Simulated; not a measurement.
**1T-PdSTe monolayer in a perpendicular field**

What dipole does a perpendicular field induce in the 1T-PdSTe monolayer, and does the gap follow? A positive field points along +c.

Method: plane-wave DFT, PBE-D3(BJ), built-in PAW.

### Step 1. The structure

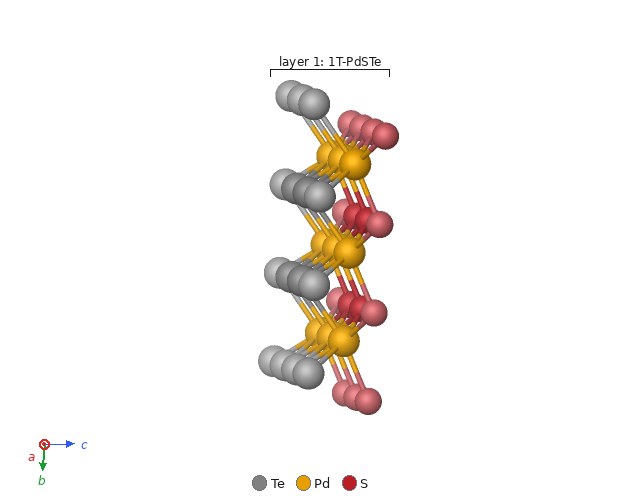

Start, viewed from the side, with the c axis across the page; tellurium grey, palladium orange, sulfur red. 2×2×1 cells are drawn. Some periodic images of atoms are drawn too.

The cell holds 3 atoms: 1 Te, 1 Pd and 1 S. Its edges and angles: a = 3.790 Å, b = 3.790 Å, c = 35.791 Å, α = 90.0°, β = 90.0°, γ = 120.0°. Vacuum lies along c.

### Step 2. Relaxing the slab

The starting cell is a guess, so the in-plane lattice and the atoms are relaxed first, with the slab cut off from its images along the normal.

input.yaml reads:

```yaml
crystal:
  lattice:
    - [3.79, 0.0, 0.0]
    - [-1.895, 3.2822362803, 0.0]
    - [0.0, 0.0, 35.7910125278]
  atoms:
    - { symbol: Te, position: [0.6666666667, 0.3333333333, 0.4665975847] }
    - { symbol: Pd, position: [0.0, 0.0, 0.5084121418] }
    - { symbol: S, position: [0.3333333333, 0.6666666667, 0.5334024153] }
  periodic: [true, true, false]
kpoints:
  mp_grid: { grid: [12, 12, 1] }
hamiltonian:
  xc: pbe
  dispersion: d3bj
scf:
  occupations: { method: fermi_dirac, width: 0.05 }
  convergence: { dr2_threshold: 1.0e-09 }
relax:
  f_tol: 0.004
  max_steps: 90
  cell: {}
output:
  write_potential: true
  write_density: true
  volumetric_format: npy
```

Started as:

```bash
$ dft run input.yaml --threads 2 --pin off --max-ram 3072MiB --backend cpu --events-out ev --progress --plain --runs-dir out
```

Numbers of over 12 decimals in the logs are rounded to 6 here.

The log of the run:

```text
Warning: relax.cell: scf.convergence.dr2_threshold = 1e-9 eV is looser than the 1.9539239782e-10 eV advised for a relaxation that steers and ends on the stress (1e-10 eV for each atom of the cell: 3, times the square of relax.cell.stress_2d_tol = 0.05 N/m over 12.4 Å (the atoms' height at the walk's start and 5 Å past either face), 4.035e-2 GPa, over a crystal's default 0.05). What an SCF threshold leaves in a stress goes as its square root, and in the free energy as the threshold itself, and one threshold admits the most on a small cell: [figures from the program's tests cut] Set scf.convergence.dr2_threshold to 1.9539239782e-10 eV or tighter. [rest of the remark cut]
Engine: dft, x86_64-unknown-linux-gnu
Pseudopotentials: kind: paw
Pseudopotential: Te, paw, valence charge 16, recommended cutoff 420 eV (normal), Te.paw
Pseudopotential: Pd, paw, valence charge 18, recommended cutoff 420 eV (normal), Pd.paw
Pseudopotential: S, paw, valence charge 6, recommended cutoff 420 eV (normal), S.paw
Functional definition: PBE
  parameter kappa = 0.804
  parameter beta = 0.066725
  exchange = pbe_x(kappa = kappa, mu = beta*pi^2/3)
  correlation = pbe_c(beta = beta)
Crystal: 3 atoms, lattice volume = 445.229 Å³
Basis set: ecut = 420 eV, 8723 PW (Γ), exchange–correlation on 54×54×480 points (8 copies of the dense FFT grid, shifted against one another)
Bands: 24, of which v1, the nominal top of the filled ones, is band 20 counted from 1 (19 counted from 0)
Symmetry: 6 space group operations
Space group: P3m1 (ITA 156), of the structure as read, at distance tolerance 7.6e-5 Å
k-points: 19 of 144 (time reversal used)
Non-local potential: Te, projectors of the file, l = 0: 2, l = 1: 2, l = 2: 2, l = 3: 2
Non-local potential: Pd, projectors of the file, l = 0: 2, l = 1: 2, l = 2: 2, l = 3: 1
Non-local potential: S, projectors of the file, l = 0: 2, l = 1: 2, l = 2: 2
PAW form: soft (Blöchl's): semilocal exchange-correlation on the pseudo side does not see the compensation charge
PAW one-centre angular grid: Te, 590 points (default); XC on 64 Gauss nodes
PAW one-centre angular grid: Pd, 590 points (default); XC on 64 Gauss nodes
PAW one-centre angular grid: S, 110 points (default); XC on 64 Gauss nodes
Initial density: superposition of atomic densities (neutral atoms: chi_scale 0, normalization atom), corrected by the library's trained network
Initial wavefunctions: pseudopotential atomic-orbital guess
Functional: x = pbe(κ = 0.804, μ = 0.219515), c = pbe(β = 0.066725)
SCF iter   1: F=—  HF=-14855.918935 eV  |F-HF|=—  |Δ(HF+E_count)|=         —  Δρ=1.80e-3  dr2=7.95e-2  ethr=1.77e-3  ⟨swp⟩=17.5  Hψ=4038  notcnv=0
preconditioner: auto → LDOS  [insulator: Δε(μ)=0.145 eV  Ē_g=8.279 eV  σ=0.050 eV  W_gap=0.60  n_scr=20 (ndim 8)  ℏωp=8.3 eV  f_vac=0.819  D(μ)=1.21/eV (n_scr^D=6)  ε∞_Penn≈2.0  β→1.0]
SCF iter   2: F=—  HF=-14855.923734 eV  |F-HF|=—  |Δ(HF+E_count)|=   4.80e-3  Δρ=1.91e-3  dr2=9.16e-2  ethr=1.99e-4  ⟨swp⟩=5.1  Hψ=1324  notcnv=0
SCF iter   3: F=—  HF=-14855.914276 eV  |F-HF|=—  |Δ(HF+E_count)|=   9.46e-3  Δρ=2.16e-4  dr2=1.79e-4  ethr=1.99e-4  ⟨swp⟩=3.4  Hψ=690  notcnv=0
SCF iter   4: F=—  HF=-14855.914743 eV  |F-HF|=—  |Δ(HF+E_count)|=   4.66e-4  Δρ=1.37e-4  dr2=1.81e-4  ethr=4.48e-7  ⟨swp⟩=4.0  Hψ=1225  notcnv=0
SCF iter   5: F=—  HF=-14855.914721 eV  |F-HF|=—  |Δ(HF+E_count)|=   2.17e-5  Δρ=3.84e-5  dr2=2.75e-5  ethr=4.48e-7  ⟨swp⟩=3.1  Hψ=986  notcnv=0
SCF iter   6: F=—  HF=-14855.914695 eV  |F-HF|=—  |Δ(HF+E_count)|=   2.57e-5  Δρ=9.55e-6  dr2=1.29e-6  ethr=6.86e-8  ⟨swp⟩=2.8  Hψ=776  notcnv=0
SCF iter   7: F=—  HF=-14855.914732 eV  |F-HF|=—  |Δ(HF+E_count)|=   3.68e-5  Δρ=3.98e-6  dr2=1.40e-7  ethr=3.24e-9  ⟨swp⟩=3.7  Hψ=1087  notcnv=0
SCF iter   8: F=—  HF=-14855.914732 eV  |F-HF|=—  |Δ(HF+E_count)|=   6.56e-8  Δρ=1.01e-6  dr2=6.37e-9  ethr=3.49e-10  ⟨swp⟩=3.7  Hψ=1033  notcnv=0
SCF iter   9: F=-14855.914732 eV  HF=-14855.914732 eV  |F-HF|=2.71e-9  |Δ(HF+E_count)|=   1.91e-8  Δρ=2.46e-7  dr2=6.60e-10  ethr=2.50e-12  ⟨swp⟩=12.3  Hψ=3648  notcnv=0
SCF 1 converged in 9 iterations: F = -14855.914732 eV  dr2 = 6.60e-10
  greatest PAW one-centre occupation: 0.999 electrons in one spin orbital (limit 2), on the Pd atom at site 1 (counted from 0), in its partial waves of l = 0
relax step   1: F+E_penalty+E_count = -14855.91473230 eV  Δ(F+E_penalty+E_count) = +0.000e0 eV  max|allowed force component| = 1.902e0 eV/Å  Δτ_max = 0.0000 Å  P = +2.381 N/m  Ω = 445.229 Å³  fix = [c, alpha, beta]  reactions: c +0.000 N/m  (9 SCF iters, accepted)
Crystal: 3 atoms, lattice volume = 437.843 Å³
Basis set: ecut = 420 eV, 8579 PW (Γ), exchange–correlation on 54×54×480 points (8 copies of the dense FFT grid, shifted against one another)
Initial density: handed on by an earlier stage of this run
Initial wavefunctions: those handed on with the density
iter 1 solved again at ethr=3.02e-4 eV; its pass at ethr=3.10e-3 eV (dr2=1.21e-1 eV) is discarded
SCF iter   1: F=—  HF=-14856.201712 eV  |F-HF|=—  |Δ(HF+E_count)|=         —  Δρ=7.72e-3  dr2=1.21e-1  ethr=3.02e-4  ⟨swp⟩=2.1  Hψ=3751  notcnv=0
preconditioner: auto → LDOS  [insulator: Δε(μ)=0.261 eV  Ē_g=7.962 eV  σ=0.050 eV  W_gap=0.86  n_scr=20 (ndim 8)  ℏωp=8.3 eV  f_vac=0.811  D(μ)=0.17/eV (n_scr^D=2)  ε∞_Penn≈2.1  β→1.0]
SCF iter   2: F=—  HF=-14856.217048 eV  |F-HF|=—  |Δ(HF+E_count)|=   1.53e-2  Δρ=5.04e-3  dr2=1.86e-1  ethr=3.01e-4  ⟨swp⟩=3.6  Hψ=1034  notcnv=0
SCF iter   3: F=—  HF=-14856.182376 eV  |F-HF|=—  |Δ(HF+E_count)|=   3.47e-2  Δρ=1.60e-3  dr2=3.00e-2  ethr=3.01e-4  ⟨swp⟩=3.8  Hψ=1118  notcnv=0
SCF iter   4: F=—  HF=-14856.179906 eV  |F-HF|=—  |Δ(HF+E_count)|=   2.47e-3  Δρ=4.92e-4  dr2=1.08e-3  ethr=7.50e-5  ⟨swp⟩=1.9  Hψ=730  notcnv=0
SCF iter   5: F=—  HF=-14856.179926 eV  |F-HF|=—  |Δ(HF+E_count)|=   1.97e-5  Δρ=2.04e-4  dr2=6.05e-4  ethr=2.69e-6  ⟨swp⟩=3.1  Hψ=922  notcnv=0
SCF iter   6: F=—  HF=-14856.179868 eV  |F-HF|=—  |Δ(HF+E_count)|=   5.75e-5  Δρ=7.56e-5  dr2=3.71e-5  ethr=1.51e-6  ⟨swp⟩=1.7  Hψ=538  notcnv=0
SCF iter   7: F=—  HF=-14856.179846 eV  |F-HF|=—  |Δ(HF+E_count)|=   2.22e-5  Δρ=2.72e-5  dr2=4.44e-6  ethr=9.26e-8  ⟨swp⟩=3.4  Hψ=981  notcnv=0
SCF iter   8: F=—  HF=-14856.179845 eV  |F-HF|=—  |Δ(HF+E_count)|=   2.90e-7  Δρ=9.66e-6  dr2=6.21e-7  ethr=1.11e-8  ⟨swp⟩=2.7  Hψ=829  notcnv=0
SCF iter   9: F=—  HF=-14856.179891 eV  |F-HF|=—  |Δ(HF+E_count)|=   4.54e-5  Δρ=1.64e-6  dr2=2.64e-8  ethr=1.55e-9  ⟨swp⟩=3.5  Hψ=999  notcnv=0
SCF iter  10: F=—  HF=-14856.179891 eV  |F-HF|=—  |Δ(HF+E_count)|=   5.73e-9  Δρ=6.12e-7  dr2=1.27e-9  ethr=6.60e-11  ⟨swp⟩=3.4  Hψ=960  notcnv=0
[...]
SCF iter  10: F=—  HF=-14856.181392 eV  |F-HF|=—  |Δ(HF+E_count)|=   4.17e-5  Δρ=7.21e-7  dr2=3.65e-9  ethr=9.63e-10  ⟨swp⟩=3.3  Hψ=963  notcnv=0
SCF iter  11: F=-14856.181392 eV  HF=-14856.181392 eV  |F-HF|=7.04e-10  |Δ(HF+E_count)|=  2.27e-10  Δρ=2.33e-7  dr2=3.07e-10  ethr=2.50e-12  ⟨swp⟩=13.1  Hψ=3823  notcnv=0
SCF 3 converged in 11 iterations: F = -14856.181392 eV  dr2 = 3.07e-10
relax step   3: F+E_penalty+E_count = -14856.18139179 eV  Δ(F+E_penalty+E_count) = -1.501e-3 eV  max|allowed force component| = 4.372e-1 eV/Å  Δτ_max = 0.0449 Å  P = +0.589 N/m  Ω = 434.047 Å³  energy of the carried Pulay correction = +3.727e-4 eV  fix = [c, alpha, beta]  reactions: c +0.000 N/m  (11 SCF iters, accepted)
[...]
relax step   4: F+E_penalty+E_count = -14856.19010092 eV  Δ(F+E_penalty+E_count) = -8.709e-3 eV  max|allowed force component| = 1.799e-2 eV/Å  Δτ_max = 0.0233 Å  P = -0.107 N/m  Ω = 435.162 Å³  energy of the carried Pulay correction = +3.351e-4 eV  fix = [c, alpha, beta]  reactions: c -0.000 N/m  (9 SCF iters, accepted)
[...]
relax step   5: F+E_penalty+E_count = -14856.19013920 eV  Δ(F+E_penalty+E_count) = -3.829e-5 eV  max|allowed force component| = 1.237e-2 eV/Å  Δτ_max = 0.0022 Å  P = -0.015 N/m  Ω = 434.933 Å³  energy of the carried Pulay correction = +3.428e-4 eV  fix = [c, alpha, beta]  reactions: c -0.000 N/m  (6 SCF iters, accepted)
[...]
relax step   6: F+E_penalty+E_count = -14856.19020872 eV  Δ(F+E_penalty+E_count) = -6.952e-5 eV  max|allowed force component| = 2.002e-3 eV/Å  Δτ_max = 0.0032 Å  P = +0.001 N/m  Ω = 434.233 Å³  energy of the carried Pulay correction = +3.664e-4 eV  fix = [c, alpha, beta]  reactions: c +0.000 N/m  (7 SCF iters, accepted)
Initial wavefunctions: pseudopotential atomic-orbital guess (no wavefunctions were taken with the density)
iter 1 solved again at ethr=2.18e-6 eV; its pass at ethr=3.10e-3 eV (dr2=8.71e-4 eV) is discarded
SCF iter   1: F=—  HF=-14856.189836 eV  |F-HF|=—  |Δ(HF+E_count)|=         —  Δρ=1.51e-5  dr2=1.79e-7  ethr=2.18e-6  ⟨swp⟩=4.8  Hψ=5673  notcnv=0
eigensolver tolerance schedule: the retry pair's looser diagonalisation over-reported the residual by 4852.39 of it (diagonalisation noise at an unbounded share of the residual, at the tolerance the schedule requests for it); recorded, not acted on — ethr = c·dr2/N_el stays at c = 1.0e-1
preconditioner: auto → LDOS  [insulator: Δε(μ)=0.296 eV  Ē_g=8.069 eV  σ=0.050 eV  W_gap=0.90  n_scr=20 (ndim 8)  ℏωp=8.4 eV  f_vac=0.812  D(μ)=0.12/eV (n_scr^D=2)  ε∞_Penn≈2.1  β→1.0]
SCF iter   2: F=—  HF=-14856.189861 eV  |F-HF|=—  |Δ(HF+E_count)|=   2.44e-5  Δρ=5.69e-6  dr2=1.72e-7  ethr=4.49e-10  ⟨swp⟩=5.2  Hψ=1544  notcnv=0
SCF iter   3: F=—  HF=-14856.189860 eV  |F-HF|=—  |Δ(HF+E_count)|=   4.68e-8  Δρ=3.34e-6  dr2=5.46e-8  ethr=4.29e-10  ⟨swp⟩=2.5  Hψ=908  notcnv=0
SCF iter   4: F=—  HF=-14856.189860 eV  |F-HF|=—  |Δ(HF+E_count)|=  4.07e-10  Δρ=5.64e-7  dr2=3.34e-9  ethr=1.37e-10  ⟨swp⟩=3.8  Hψ=1062  notcnv=0
iter 5 met the thresholds in force, and the SCF goes on: an eigenvalue changes by 2.70 meV, over its tolerance of 1.08 meV (output.eigenvalues, Limitations)
SCF iter   5: F=-14856.189860 eV  HF=-14856.189860 eV  |F-HF|=5.42e-10  |Δ(HF+E_count)|=  7.82e-10  Δρ=2.19e-7  dr2=4.71e-10  ethr=2.50e-12  ⟨swp⟩=18.1  Hψ=4164  notcnv=0
iter 6 met the thresholds in force, and the SCF goes on: an eigenvalue changes by 1.36 meV, over its tolerance of 1.02 meV (output.eigenvalues, Limitations)
SCF iter   6: F=-14856.189860 eV  HF=-14856.189860 eV  |F-HF|=4.49e-10  |Δ(HF+E_count)|=  5.18e-10  Δρ=7.11e-8  dr2=2.05e-11  ethr=1.18e-12  ⟨swp⟩=7.8  Hψ=3001  notcnv=0
Mixer restart at iter 6: flushing history
SCF iter   7: F=-14856.189860 eV  HF=-14856.189860 eV  |F-HF|=2.62e-10  |Δ(HF+E_count)|=  4.53e-10  Δρ=2.03e-7  dr2=2.49e-10  ethr=1.00e-12  ⟨swp⟩=8.7  Hψ=3025  notcnv=0
SCF 7 converged in 7 iterations: F = -14856.189860 eV  dr2 = 2.49e-10
relax step   7: F+E_penalty+E_count = -14856.18986047 eV  Δ(F+E_penalty+E_count) = +3.483e-4 eV  max|allowed force component| = 1.930e-3 eV/Å  Δτ_max = 0.0000 Å  P = +0.001 N/m  Ω = 434.233 Å³  fix = [c, alpha, beta]  reactions: c +0.000 N/m  stress off target by 1.08e-3 N/m on what of the cell is left free  SCF on the basis re-selected at this cell (its energy is not comparable with the rows above)  (7 SCF iters)
basis re-selected at this cell: Δ(F+E_penalty+E_count) = +3.483e-4 eV, ΔP = -0.000 N/m vs the last step (what re-selecting the basis moved, of the pressure what is left beyond the Pulay correction that the steps carried, after the strain that the cell walked since its last selection, with what the two solves' SCF thresholds leave and, on support functions, any second-order correction that the steps lacked; it is no m [...]
WARN: The input density's exchange-correlation potential varies sharply where the density is thin. Do not read a vacuum level from v_tot or v_xc, or from such a field of the output density. On a cell that repeats whose density bears no net charge and no dipole along the vacuum's axis use v_es (v_loc + v_h of the components); under efield.dipole_correction with no amplitude use v_es + v_field, which holds any external [...]
SCF converged after 7 iterations
an eigenvalue changed by more than its tolerance at an iteration that met the thresholds in force, so the SCF went on 2 times, its first undamped step at iteration 6: the last check found none over its tolerance
Free energy (F): -14856.189860 eV
Harris-Foulkes:  -14856.189860 eV  (|F-HF|=2.62e-10)
Internal energy: -14856.188270 eV  (E = F + TS)
E sigma→0 (E₀):  -14856.189065 eV
Entropy (-TS):   -0.001590 eV (-0.530 meV/atom)
Fermi energy:    -5.167133 eV
--- Per-component energies (eV) ---
  E_band       = -1163.214105
  E_kinetic    = 798.472439
  E_local      = -95704.264765  (includes V_loc(G=0)·N_el)
  E_nonlocal   = -65.881576
  E_hartree    = 47461.833536
  E_xc         = -389.357162
  E_vxc        = -402.241712  (∫ρ·V_xc dr)
  E_paw        = -9011.943242  (= ΣΔE_a)
  E_vpaw       = -712.966938  (= ΣTr[D̂ρ^β])
  E_aug_tail   = 0.000022  (compensation charges beyond the density's cutoff)
  E_ewald      = 42055.844278
  E_disp       = -0.891800  (pairwise vdW)
  E_smearing   = -0.001590  (= −TS)
  E_closure    = 0.000000  (closes the sum)
  Σ components = -14856.189860   (vs F -14856.189860, Δ=0.00e0)
--- Forces (eV/Å), atoms counted from 1 ---
  atom   1  Te     0.00000000     0.00000000    -0.00173208
  atom   2  Pd     0.00000000    -0.00000000     0.00192917
  atom   3  S     -0.00000000    -0.00000000    -0.00020030
  max |Σ_I F_I| component: 3.20e-6 eV/Å
--- 2D stress c σ (N/m, compression-positive) ---
        0.001076      -0.000000       0.000000
       -0.000000       0.001076       0.000000
        0.000000       0.000000       0.000000
  P = ½ c Tr σ = 0.0011 N/m
--- Band table (eV; the first three rows and the last of 19) ---
  k-point 0: bands = [... 16 lower, -7.2774, -5.9352, -5.3164, -5.3164, -3.0826, -3.0826, -1.4107, -0.5115]
  k-point 1: bands = [... 16 lower, -7.3030, -5.9461, -5.4920, -5.3695, -3.5573, -3.1871, -1.2828, -0.3876]
  k-point 2: bands = [... 16 lower, -7.4646, -6.2120, -5.5677, -5.5607, -4.4207, -3.3818, -0.9576, -0.0677]
  k-point 18: bands = [... 16 lower, -8.5093, -7.5706, -7.1561, -6.8056, -5.0201, -3.8815, 0.3042, 1.4275]
  the weakly bound empty levels are not read free of the cell's end (no_gap_told)
--- Relaxed structure (6 steps of the walk, 6 accepted, 1 SCFs on fresh bases) ---
  F+E_penalty+E_count = -14856.18986047 eV   max|allowed force component| = 1.930e-3 eV/Å   (the final SCF, on the basis selected at the relaxed cell)
  cell:  # Å, volume = 434.2330 Å³
    - [3.742908, 0.0, 0]
    - [-1.871454, 3.241453, 0]
    - [0, 0, 35.7910125278]
  atoms:
    - { symbol: Te, position: [0.666667, 0.333333, 0.464120] }
    - { symbol: Pd, position: [0, 0, 0.505518] }
    - { symbol: S, position: [0.333333, 0.666667, 0.538774] }
```

It took 2.6 min on 2 threads of Intel Xeon at 2.50GHz (Skylake/Cascade Lake), shared host; peak memory 0.73 GiB.

Relaxation path:

```csv
step,energy less that of the first step (eV),largest force component (eV/Å),volume (Å³)
1,0.0000,1.9018,445.23
2,-0.2652,0.3633,437.84
3,-0.2667,0.4372,434.05
4,-0.2754,0.0180,435.16
5,-0.2754,0.0124,434.93
6,-0.2755,0.0020,434.23
7*,-0.2751,0.0019,434.23
```

Relaxation steps marked * repeat the geometry before them on a plane-wave basis chosen anew for their cell, so energy and pressure can jump there.

Forces are held to the 6 operations that the run works with; a distortion that breaks them can't arise in this run.

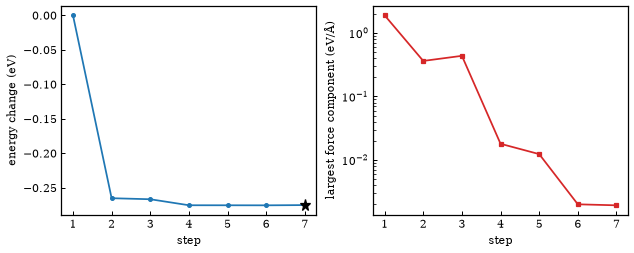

Energy and largest force along the relaxation. Stars mark steps on a basis chosen anew.

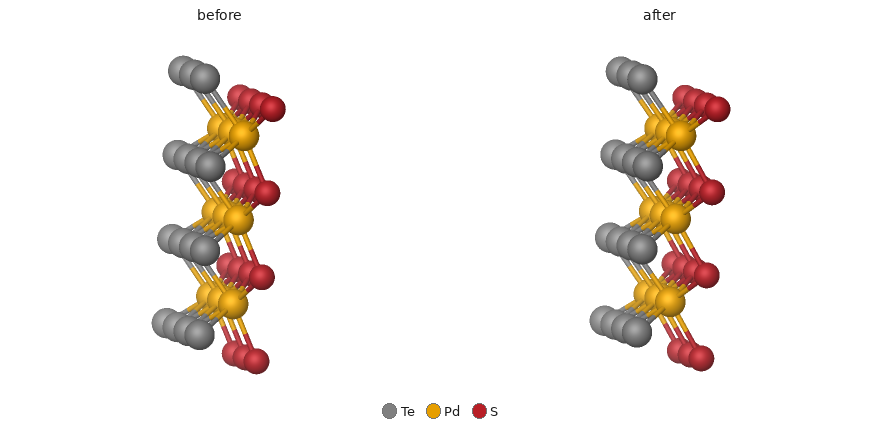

Before and after, at one scale.

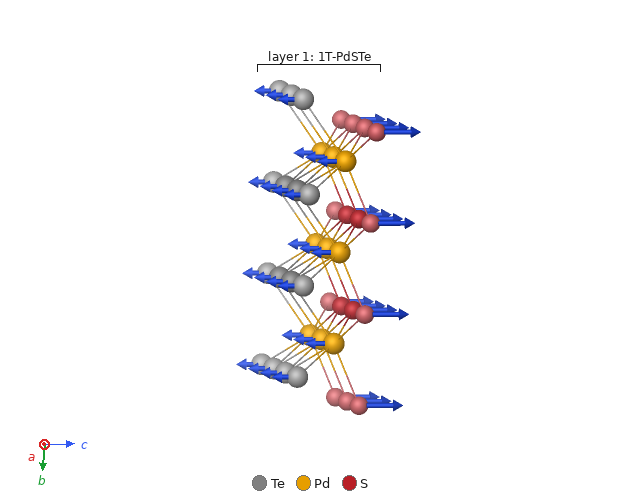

Displacements in the relaxation, exaggerated, measured against the changing cell; the longest in the cell stands for 0.19 Å. 2×2×1 cells are drawn. Some periodic images of atoms are drawn too.

```csv
cell as run,before,after,change
a (Å),3.790,3.743,-1.2 %
b (Å),3.790,3.743,-1.2 %
```

The atoms that moved most (Å, along periodic axes as changes of fractional coordinates times the final cell, across vacuum about the mean position):

```csv
atom,dx,dy,dz,length
S3,0.000,0.000,0.192,0.192
Pd2,0.000,0.000,-0.104,0.104
Te1,0.000,0.000,-0.089,0.089
```

Final coordinates:

```xyz
3
Lattice="3.7429 0.0000 0.0000 -1.8715 3.2415 0.0000 0.0000 0.0000 35.7910" Properties=species:S:1:pos:R:3
Te    1.8715    1.0805   16.6113
Pd    0.0000    0.0000   18.0930
S     0.0000    2.1610   19.2833
```

This step gave:

```yaml
energy_at_zero_smearing: -14856.1891 eV
```

The lattice constant a goes from 3.790 to 3.743 Å.

(Continued in part 2 of 2.)

[Logs are printed without paths, hosts, clocks, repeated set-up lines and the standing remarks that a program may print on its own settings, such as how far it seeks lower states.]

[Hosts, paths, dates, database ids (printed as entryN), source tags and the programs' standing remarks are cut or masked in the printed files.]

[Maps of the electrostatic potential energy from the program leave out the sawtooth potential of an applied field or a dipole correction, so their vacuum need not be flat; planar profiles and work functions include it.]
